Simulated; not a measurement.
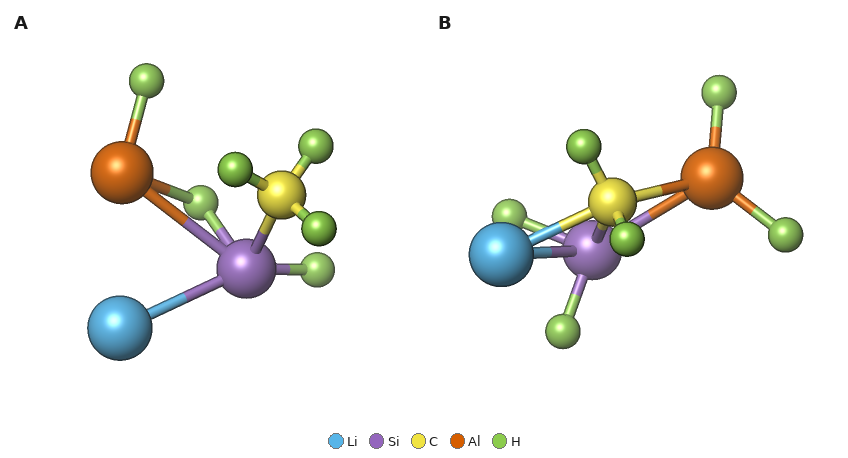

2 stationary structures of one formula. Geometries: PBE0-D4/def2-TZVP. Electronic energies: PBE-D4/def2-TZVPP, without zero-point energy. No frequency run is at hand to confirm each as a minimum. Each is one conformer, not always the lowest.

> Rank them by energy, lowest first.

B is lowest; A lies 64.5 kJ/mol above it.

Cost: of two timed runs behind this (PBE-D4/def2-TZVPP), the shorter needed 2.7 s of wall time and the longer 2.8 s, on 2 threads of Arm Neoverse V2. Shared hosts; development build.
